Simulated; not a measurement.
# Geometry relaxation, with input and output: Ta2O5 (part 1 of 3)

Ta2O5 (P1, 7 atoms in the cell), computed with DFT PBE, scalar-relativistic, plane waves, PAW, no spin polarisation.

The structure was made by a generator, so it may or may not be a known phase. Figures and captions count atoms from 1; the log counts them from 0 in places.

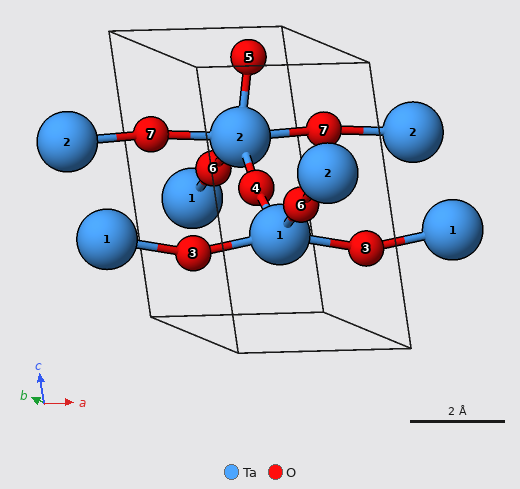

Fig. 1: The starting structure (ball-and-stick view of the cell of the calculation, set on other vectors, seen slightly off an axis; bonded neighbours outside the cell are drawn too; atoms are numbered from 1 in the order of the input). Near neighbours in the crystal (not all of them lie inside the picture): Ta has 4 O at 1.80 to 1.99 Å; Ta has 5 O at 1.73 to 1.98 Å; O has 2 Ta at 1.76 to 1.99 Å; O has 1 Ta at 1.73 Å.

### Input file
```yaml
crystal:
  lattice:
    - [0.0033536076, 0.0592328561, 3.8955928923]
    - [6.5682991436, -0.124311306, 0.0056900352]
    - [-3.3918063706, 5.7968056179, 0.0841903921]
  atoms:
    - { symbol: Ta, position: [0.5108709577, 0.31751547, 0.6845068544] }
    - { symbol: Ta, position: [0.4963632205, 0.6793790506, 0.3445616251] }
    - { symbol: O, position: [0.0098070214, 0.3462217812, 0.6520322701] }
    - { symbol: O, position: [0.5198180967, 0.9934473596, 0.5008123787] }
    - { symbol: O, position: [0.4496510616, 0.5273665089, 0.4896377994] }
    - { symbol: O, position: [0.5125455612, 0.4870830847, -0.001422145] }
    - { symbol: O, position: [0.0009440809, 0.648986745, 0.3298712173] }
basis:
  ecutwfc: 420
kpoints:
  mp_grid: { grid: [4, 3, 3] }
hamiltonian:
  xc: pbe
scf:
  occupations: { method: gaussian, width: 0.1 }
  lower_state_search: "off"
output:
  forces: true
  stress: true
  eigenvalues: true
relax:
  adjacent_minimum: "off"
  f_tol: 0.025
  max_steps: 60
  cell: { stress_tol: 0.25 }
```

Run on 4 threads of Arm Neoverse V1, 24 GiB of memory available, shared host.

Command:
```bash
dft run input.yaml --threads 4 --pin off --max-ram 8192MiB --backend cpu --events-out ev --progress --plain --runs-dir out
```

### The program's output
```
Engine: dft, aarch64-unknown-linux-gnu
Pseudopotentials: kind: paw
Pseudopotential: Ta, paw, valence charge 13, recommended cutoff 420 eV (normal), Ta.paw
Pseudopotential: O, paw, valence charge 6, recommended cutoff 420 eV (normal), O.paw
Functional definition: PBE
  parameter kappa = 0.804
  parameter beta = 0.06672455060314922
  exchange = pbe_x(kappa = kappa, mu = beta*pi^2/3)
  correlation = pbe_c(beta = beta)
Crystal: 7 atoms, lattice volume = 146.649 Å³
Basis set: ecut = 420 eV, 2875 PW (Γ), exchange–correlation on 54×90×90 points (8 copies of the dense FFT grid, shifted against one another)
Bands: 35, of which v1, the nominal top of the filled ones, is band 28 counted from 1 (27 counted from 0)
Symmetry: 1 space group operations
Space group: P1 (ITA 1), of the structure as read, at distance tolerance 5.3e-5 Å
k-points: 19 of 36 (time reversal used)
Non-local potential: Ta, projectors of the file, l = 0: 3, l = 1: 2, l = 2: 2, l = 3: 1
Non-local potential: O, projectors of the file, l = 0: 2, l = 1: 2, l = 2: 1
PAW form: soft (Blöchl's): semilocal exchange-correlation on the pseudo side does not see the compensation charge
PAW one-centre angular grid: Ta, 590 points (default); XC on 64 Gauss nodes
PAW one-centre angular grid: O, 110 points (default); XC on 64 Gauss nodes
Initial density: superposition of atomic densities (neutral atoms: chi_scale 0, normalization atom), corrected by the library's trained network
Initial wavefunctions: pseudopotential atomic-orbital guess
Functional: x = pbe(κ = 0.804, μ = 0.2195149727645171), c = pbe(β = 0.06672455060314922)
SCF iter   1: F=—  HF=-22706.700502 eV  |F-HF|=—  |Δ(HF+E_count)|=         —  Δρ=4.57e-3  dr2=2.19e-2  ethr=1.77e-3  ⟨swp⟩=5.7  Hψ=2725  notcnv=0
preconditioner: auto → Resta (q_TF=auto, 2.324 Å⁻¹)  ε∞=3.9  [insulator: Δε(μ)=2.119 eV  Ē_g=11.321 eV  σ=0.100 eV  W_gap=1.00  n_scr=32 (ndim 8)  ℏωp=19.4 eV  f_vac=0.359  D(μ)=0.00/eV (n_scr^D=0)  ε∞_Penn≈3.9  vacuum switching on, ρ_ref=9.3e-3 e/Å³]
SCF iter   2: F=—  HF=-22706.700783 eV  |F-HF|=—  |Δ(HF+E_count)|=   2.81e-4  Δρ=2.24e-3  dr2=5.64e-3  ethr=3.91e-5  ⟨swp⟩=2.0  Hψ=1123  notcnv=0  defer=11
SCF iter   3: F=—  HF=-22706.701616 eV  |F-HF|=—  |Δ(HF+E_count)|=   8.33e-4  Δρ=1.04e-3  dr2=1.83e-3  ethr=1.01e-5  ⟨swp⟩=2.0  Hψ=899  notcnv=0  defer=11
SCF iter   4: F=—  HF=-22706.701765 eV  |F-HF|=—  |Δ(HF+E_count)|=   1.49e-4  Δρ=3.41e-4  dr2=2.02e-4  ethr=3.27e-6  ⟨swp⟩=2.0  Hψ=921  notcnv=0  defer=11
SCF iter   5: F=—  HF=-22706.701786 eV  |F-HF|=—  |Δ(HF+E_count)|=   2.09e-5  Δρ=2.50e-4  dr2=9.06e-5  ethr=3.61e-7  ⟨swp⟩=2.0  Hψ=999  notcnv=0  defer=11
SCF iter   6: F=—  HF=-22706.701880 eV  |F-HF|=—  |Δ(HF+E_count)|=   9.44e-5  Δρ=5.12e-5  dr2=3.87e-6  ethr=1.62e-7  ⟨swp⟩=2.0  Hψ=959  notcnv=0  defer=12
SCF iter   7: F=—  HF=-22706.701881 eV  |F-HF|=—  |Δ(HF+E_count)|=   1.45e-6  Δρ=3.72e-5  dr2=1.91e-6  ethr=6.90e-9  ⟨swp⟩=2.0  Hψ=1000  notcnv=0  defer=12
SCF iter   8: F=-22706.701881 eV  HF=-22706.701881 eV  |F-HF|=4.46e-8  |Δ(HF+E_count)|=   1.26e-7  Δρ=8.12e-6  dr2=8.31e-8  ethr=1.79e-10  ⟨swp⟩=9.7  Hψ=3267  notcnv=0
SCF 1 converged in 8 iterations: F = -22706.701881 eV  dr2 = 8.31e-8
  greatest PAW one-centre occupation: 1.000 electrons in one spin orbital (limit 2), on the Ta atom at site 1 (counted from 0), in its partial waves of l = 0
relax step   1: F+E_penalty+E_count = -22706.70188137 eV  Δ(F+E_penalty+E_count) = +0.000e0 eV  max|allowed force component| = 5.778e0 eV/Å  Δτ_max = 0.0000 Å  P = +7.860 GPa  Ω = 146.649 Å³  (8 SCF iters, dr2 threshold 1.00e-7 eV, accepted)
Crystal: 7 atoms, lattice volume = 147.606 Å³
Basis set: ecut = 420 eV, 2887 PW (Γ), exchange–correlation on 54×90×90 points (8 copies of the dense FFT grid, shifted against one another)
Initial density: handed on by an earlier stage of this run
Initial wavefunctions: those handed on with the density
iter 1 solved again at ethr=1.44e-3 eV; its pass at ethr=3.10e-3 eV (dr2=8.08e-1 eV) is discarded
SCF iter   1: F=—  HF=-22708.712355 eV  |F-HF|=—  |Δ(HF+E_count)|=         —  Δρ=2.37e-2  dr2=8.58e-1  ethr=1.44e-3  ⟨swp⟩=1.0  Hψ=3748  notcnv=0
preconditioner: auto → Resta (q_TF=auto, 2.321 Å⁻¹)  ε∞=3.9  [insulator: Δε(μ)=2.548 eV  Ē_g=11.300 eV  σ=0.100 eV  W_gap=1.00  n_scr=32 (ndim 8)  ℏωp=19.3 eV  f_vac=0.367  D(μ)=0.00/eV (n_scr^D=0)  ε∞_Penn≈3.9  vacuum switching on, ρ_ref=9.3e-3 e/Å³]
SCF iter   2: F=—  HF=-22708.541988 eV  |F-HF|=—  |Δ(HF+E_count)|=   1.70e-1  Δρ=1.01e-2  dr2=1.15e-1  ethr=1.44e-3  ⟨swp⟩=3.1  Hψ=1234  notcnv=0  defer=4
SCF iter   3: F=—  HF=-22708.523606 eV  |F-HF|=—  |Δ(HF+E_count)|=   1.84e-2  Δρ=5.37e-3  dr2=2.67e-2  ethr=2.06e-4  ⟨swp⟩=2.0  Hψ=1116  notcnv=0  defer=36
SCF iter   4: F=—  HF=-22708.520910 eV  |F-HF|=—  |Δ(HF+E_count)|=   2.70e-3  Δρ=1.34e-3  dr2=2.46e-3  ethr=4.77e-5  ⟨swp⟩=2.3  Hψ=982  notcnv=0  defer=36
SCF iter   5: F=—  HF=-22708.521345 eV  |F-HF|=—  |Δ(HF+E_count)|=   4.34e-4  Δρ=5.76e-4  dr2=4.48e-4  ethr=4.40e-6  ⟨swp⟩=2.0  Hψ=942  notcnv=0  defer=36
SCF iter   6: F=—  HF=-22708.521596 eV  |F-HF|=—  |Δ(HF+E_count)|=   2.51e-4  Δρ=2.61e-4  dr2=8.58e-5  ethr=7.99e-7  ⟨swp⟩=2.0  Hψ=958  notcnv=0  defer=34
SCF iter   7: F=—  HF=-22708.521611 eV  |F-HF|=—  |Δ(HF+E_count)|=   1.53e-5  Δρ=7.04e-5  dr2=6.80e-6  ethr=1.53e-7  ⟨swp⟩=2.0  Hψ=856  notcnv=0  defer=38
SCF iter   8: F=—  HF=-22708.521615 eV  |F-HF|=—  |Δ(HF+E_count)|=   3.49e-6  Δρ=3.99e-5  dr2=2.00e-6  ethr=1.21e-8  ⟨swp⟩=2.0  Hψ=998  notcnv=0  defer=38
SCF iter   9: F=-22708.521614 eV  HF=-22708.521614 eV  |F-HF|=2.57e-8  |Δ(HF+E_count)|=   2.92e-7  Δρ=6.93e-6  dr2=7.63e-8  ethr=1.25e-9  ⟨swp⟩=10.6  Hψ=2983  notcnv=0
SCF 2 converged in 9 iterations: F = -22708.521614 eV  dr2 = 7.63e-8
relax step   2: F+E_penalty+E_count = -22708.52161427 eV  Δ(F+E_penalty+E_count) = -1.820e0 eV  max|allowed force component| = 1.772e0 eV/Å  Δτ_max = 0.1946 Å  P = +0.853 GPa  Ω = 147.606 Å³  energy of the carried Pulay correction = -2.465e-3 eV  (9 SCF iters, dr2 threshold 7.00e-7 eV, accepted)
Crystal: 7 atoms, lattice volume = 147.805 Å³
Basis set: ecut = 420 eV, 2873 PW (Γ), exchange–correlation on 54×90×90 points (8 copies of the dense FFT grid, shifted against one another)
iter 1 solved again at ethr=2.26e-4 eV; its pass at ethr=3.10e-3 eV (dr2=1.27e-1 eV) is discarded
SCF iter   1: F=—  HF=-22708.752080 eV  |F-HF|=—  |Δ(HF+E_count)|=         —  Δρ=9.72e-3  dr2=1.27e-1  ethr=2.26e-4  ⟨swp⟩=1.0  Hψ=3888  notcnv=0
preconditioner: auto → Resta (q_TF=auto, 2.321 Å⁻¹)  ε∞=4.0  [insulator: Δε(μ)=2.530 eV  Ē_g=11.241 eV  σ=0.100 eV  W_gap=1.00  n_scr=32 (ndim 8)  ℏωp=19.3 eV  f_vac=0.364  D(μ)=0.00/eV (n_scr^D=0)  ε∞_Penn≈4.0  vacuum switching on, ρ_ref=9.2e-3 e/Å³]
SCF iter   2: F=—  HF=-22708.725374 eV  |F-HF|=—  |Δ(HF+E_count)|=   2.67e-2  Δρ=5.06e-3  dr2=3.03e-2  ethr=2.26e-4  ⟨swp⟩=2.2  Hψ=1005  notcnv=0
SCF iter   3: F=—  HF=-22708.721398 eV  |F-HF|=—  |Δ(HF+E_count)|=   3.98e-3  Δρ=2.55e-3  dr2=8.52e-3  ethr=5.42e-5  ⟨swp⟩=2.0  Hψ=1014  notcnv=0
SCF iter   4: F=—  HF=-22708.719865 eV  |F-HF|=—  |Δ(HF+E_count)|=   1.53e-3  Δρ=5.64e-4  dr2=4.25e-4  ethr=1.52e-5  ⟨swp⟩=2.0  Hψ=984  notcnv=0
SCF iter   5: F=—  HF=-22708.720503 eV  |F-HF|=—  |Δ(HF+E_count)|=   6.38e-4  Δρ=1.83e-4  dr2=5.15e-5  ethr=7.60e-7  ⟨swp⟩=2.1  Hψ=962  notcnv=0
SCF iter   6: F=—  HF=-22708.720516 eV  |F-HF|=—  |Δ(HF+E_count)|=   1.29e-5  Δρ=1.05e-4  dr2=1.44e-5  ethr=9.19e-8  ⟨swp⟩=2.0  Hψ=1007  notcnv=0
SCF iter   7: F=—  HF=-22708.720516 eV  |F-HF|=—  |Δ(HF+E_count)|=   2.41e-7  Δρ=2.95e-5  dr2=1.05e-6  ethr=2.57e-8  ⟨swp⟩=2.0  Hψ=965  notcnv=0
SCF iter   8: F=-22708.720517 eV  HF=-22708.720517 eV  |F-HF|=2.35e-8  |Δ(HF+E_count)|=   6.31e-7  Δρ=7.27e-6  dr2=8.10e-8  ethr=1.25e-9  ⟨swp⟩=6.4  Hψ=2733  notcnv=0
SCF 3 converged in 8 iterations: F = -22708.720517 eV  dr2 = 8.10e-8
  greatest PAW one-centre occupation: 1.000 electrons in one spin orbital (limit 2), on the Ta atom at site 0 (counted from 0), in its partial waves of l = 0
relax step   3: F+E_penalty+E_count = -22708.72051664 eV  Δ(F+E_penalty+E_count) = -1.989e-1 eV  max|allowed force component| = 5.899e-2 eV/Å  Δτ_max = 0.1266 Å  P = -0.357 GPa  Ω = 147.805 Å³  energy of the carried Pulay correction = -2.977e-3 eV  (8 SCF iters, dr2 threshold 7.00e-7 eV, accepted)
Crystal: 7 atoms, lattice volume = 146.353 Å³
Basis set: ecut = 420 eV, 2809 PW (Γ), exchange–correlation on 54×90×90 points (8 copies of the dense FFT grid, shifted against one another)
iter 1 solved again at ethr=3.91e-5 eV; its pass at ethr=3.10e-3 eV (dr2=2.19e-2 eV) is discarded
SCF iter   1: F=—  HF=-22708.732175 eV  |F-HF|=—  |Δ(HF+E_count)|=         —  Δρ=4.47e-3  dr2=2.29e-2  ethr=3.91e-5  ⟨swp⟩=1.5  Hψ=3482  notcnv=0
preconditioner: auto → Resta (q_TF=auto, 2.325 Å⁻¹)  ε∞=4.0  [insulator: Δε(μ)=2.511 eV  Ē_g=11.267 eV  σ=0.100 eV  W_gap=1.00  n_scr=32 (ndim 8)  ℏωp=19.4 eV  f_vac=0.358  D(μ)=0.00/eV (n_scr^D=0)  ε∞_Penn≈4.0  vacuum switching on, ρ_ref=9.2e-3 e/Å³]
SCF iter   2: F=—  HF=-22708.728670 eV  |F-HF|=—  |Δ(HF+E_count)|=   3.50e-3  Δρ=2.46e-3  dr2=6.77e-3  ethr=3.91e-5  ⟨swp⟩=2.1  Hψ=1017  notcnv=0
SCF iter   3: F=—  HF=-22708.728470 eV  |F-HF|=—  |Δ(HF+E_count)|=   2.00e-4  Δρ=1.60e-3  dr2=3.37e-3  ethr=1.21e-5  ⟨swp⟩=2.0  Hψ=1017  notcnv=0
SCF iter   4: F=—  HF=-22708.727802 eV  |F-HF|=—  |Δ(HF+E_count)|=   6.68e-4  Δρ=2.32e-4  dr2=6.58e-5  ethr=6.02e-6  ⟨swp⟩=2.0  Hψ=991  notcnv=0
SCF iter   5: F=—  HF=-22708.728187 eV  |F-HF|=—  |Δ(HF+E_count)|=   3.85e-4  Δρ=1.09e-4  dr2=1.42e-5  ethr=1.17e-7  ⟨swp⟩=2.2  Hψ=1020  notcnv=0
SCF iter   6: F=—  HF=-22708.728187 eV  |F-HF|=—  |Δ(HF+E_count)|=   2.40e-7  Δρ=4.08e-5  dr2=1.96e-6  ethr=2.53e-8  ⟨swp⟩=2.0  Hψ=1027  notcnv=0
SCF iter   7: F=-22708.728187 eV  HF=-22708.728187 eV  |F-HF|=2.72e-8  |Δ(HF+E_count)|=   5.80e-7  Δρ=9.84e-6  dr2=1.75e-7  ethr=1.25e-9  ⟨swp⟩=6.8  Hψ=2767  notcnv=0
SCF 4 converged in 7 iterations: F = -22708.728187 eV  dr2 = 1.75e-7
relax step   4: F+E_penalty+E_count = -22708.72818715 eV  Δ(F+E_penalty+E_count) = -7.671e-3 eV  max|allowed force component| = 2.622e-1 eV/Å  Δτ_max = 0.0955 Å  P = +0.453 GPa  Ω = 146.353 Å³  energy of the carried Pulay correction = +7.650e-4 eV  (7 SCF iters, dr2 threshold 7.00e-7 eV, accepted)
Crystal: 7 atoms, lattice volume = 146.748 Å³
Basis set: ecut = 420 eV, 2829 PW (Γ), exchange–correlation on 54×90×90 points (8 copies of the dense FFT grid, shifted against one another)
iter 1 solved again at ethr=2.37e-6 eV; its pass at ethr=3.10e-3 eV (dr2=1.33e-3 eV) is discarded
SCF iter   1: F=—  HF=-22708.730868 eV  |F-HF|=—  |Δ(HF+E_count)|=         —  Δρ=1.10e-3  dr2=1.27e-3  ethr=2.37e-6  ⟨swp⟩=2.7  Hψ=3348  notcnv=0
preconditioner: auto → Resta (q_TF=auto, 2.324 Å⁻¹)  ε∞=4.0  [insulator: Δε(μ)=2.504 eV  Ē_g=11.243 eV  σ=0.100 eV  W_gap=1.00  n_scr=32 (ndim 8)  ℏωp=19.4 eV  f_vac=0.361  D(μ)=0.00/eV (n_scr^D=0)  ε∞_Penn≈4.0  vacuum switching on, ρ_ref=9.2e-3 e/Å³]
SCF iter   2: F=—  HF=-22708.730667 eV  |F-HF|=—  |Δ(HF+E_count)|=   2.01e-4  Δρ=5.59e-4  dr2=2.91e-4  ethr=2.27e-6  ⟨swp⟩=2.0  Hψ=923  notcnv=0
SCF iter   3: F=—  HF=-22708.731045 eV  |F-HF|=—  |Δ(HF+E_count)|=   3.78e-4  Δρ=2.90e-4  dr2=1.00e-4  ethr=5.20e-7  ⟨swp⟩=2.0  Hψ=967  notcnv=0
SCF iter   4: F=—  HF=-22708.731035 eV  |F-HF|=—  |Δ(HF+E_count)|=   1.05e-5  Δρ=4.81e-5  dr2=3.52e-6  ethr=1.78e-7  ⟨swp⟩=2.0  Hψ=947  notcnv=0
SCF iter   5: F=—  HF=-22708.731036 eV  |F-HF|=—  |Δ(HF+E_count)|=   1.20e-6  Δρ=2.46e-5  dr2=7.32e-7  ethr=1.25e-9  ⟨swp⟩=7.2  Hψ=3095  notcnv=0
SCF iter   6: F=-22708.731036 eV  HF=-22708.731036 eV  |F-HF|=1.12e-7  |Δ(HF+E_count)|=   8.82e-8  Δρ=1.26e-5  dr2=2.09e-7  ethr=1.25e-9  ⟨swp⟩=6.0  Hψ=2546  notcnv=0
SCF 5 converged in 6 iterations: F = -22708.731036 eV  dr2 = 2.09e-7
relax step   5: F+E_penalty+E_count = -22708.73103615 eV  Δ(F+E_penalty+E_count) = -2.849e-3 eV  max|allowed force component| = 1.005e-1 eV/Å  Δτ_max = 0.0174 Å  P = +0.127 GPa  Ω = 146.748 Å³  energy of the carried Pulay correction = -2.555e-4 eV  (6 SCF iters, dr2 threshold 7.00e-7 eV, accepted)
Crystal: 7 atoms, lattice volume = 146.637 Å³
Basis set: ecut = 420 eV, 2847 PW (Γ), exchange–correlation on 54×90×90 points (8 copies of the dense FFT grid, shifted against one another)
iter 1 solved again at ethr=1.12e-5 eV; its pass at ethr=3.10e-3 eV (dr2=6.26e-3 eV) is discarded
SCF iter   1: F=—  HF=-22708.734093 eV  |F-HF|=—  |Δ(HF+E_count)|=         —  Δρ=2.24e-3  dr2=6.48e-3  ethr=1.12e-5  ⟨swp⟩=1.8  Hψ=3365  notcnv=0
preconditioner: auto → Resta (q_TF=auto, 2.324 Å⁻¹)  ε∞=4.0  [insulator: Δε(μ)=2.525 eV  Ē_g=11.241 eV  σ=0.100 eV  W_gap=1.00  n_scr=32 (ndim 8)  ℏωp=19.4 eV  f_vac=0.360  D(μ)=0.00/eV (n_scr^D=0)  ε∞_Penn≈4.0  vacuum switching on, ρ_ref=9.2e-3 e/Å³]
SCF iter   2: F=—  HF=-22708.733082 eV  |F-HF|=—  |Δ(HF+E_count)|=   1.01e-3  Δρ=1.22e-3  dr2=1.53e-3  ethr=1.12e-5  ⟨swp⟩=2.1  Hψ=927  notcnv=0
SCF iter   3: F=—  HF=-22708.733046 eV  |F-HF|=—  |Δ(HF+E_count)|=   3.56e-5  Δρ=7.63e-4  dr2=7.74e-4  ethr=2.74e-6  ⟨swp⟩=2.0  Hψ=1043  notcnv=0
SCF iter   4: F=—  HF=-22708.732931 eV  |F-HF|=—  |Δ(HF+E_count)|=   1.15e-4  Δρ=1.21e-4  dr2=2.00e-5  ethr=1.38e-6  ⟨swp⟩=2.0  Hψ=961  notcnv=0
SCF iter   5: F=—  HF=-22708.733309 eV  |F-HF|=—  |Δ(HF+E_count)|=   3.78e-4  Δρ=3.49e-5  dr2=1.54e-6  ethr=3.57e-8  ⟨swp⟩=2.3  Hψ=1087  notcnv=0
SCF iter   6: F=—  HF=-22708.733309 eV  |F-HF|=—  |Δ(HF+E_count)|=   3.97e-7  Δρ=2.64e-5  dr2=8.67e-7  ethr=1.13e-9  ⟨swp⟩=7.0  Hψ=2869  notcnv=0
SCF iter   7: F=-22708.733309 eV  HF=-22708.733309 eV  |F-HF|=9.01e-9  |Δ(HF+E_count)|=   9.68e-8  Δρ=4.74e-6  dr2=3.18e-8  ethr=1.13e-9  ⟨swp⟩=4.4  Hψ=2206  notcnv=0
SCF 6 converged in 7 iterations: F = -22708.733309 eV  dr2 = 3.18e-8
```

The PBE cell relaxation behind this (7 atoms in its input) took 35 s (wall time) on 4 threads of Arm Neoverse V1. The machine was shared, and the program was a development build.
